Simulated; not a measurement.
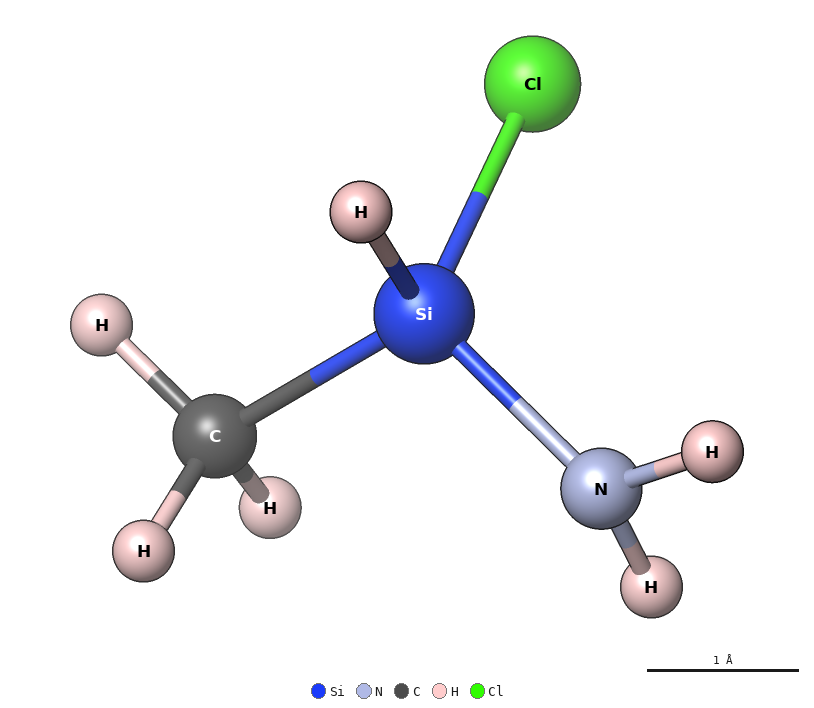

Atoms fade into the background with distance from the viewer. The geometry was computed by an optimisation with PBE0-D4/def2-TZVP. Masses are those of the most abundant isotopes; constants are for the rigid equilibrium geometry.

What kind of rotor is it, and what are its rotational constants in GHz?

Answer. An asymmetric top (C1): A = 5.85, B = 3.24, C = 2.34 GHz. Ray's parameter κ is −0.49, nearer the prolate limit.

Time and hardware: the PBE0-D4/def2-TZVP run behind this (10 atoms in its input) took 34 s of wall time on 4 threads of Arm Neoverse V2. The host was shared, and the program was a development build.
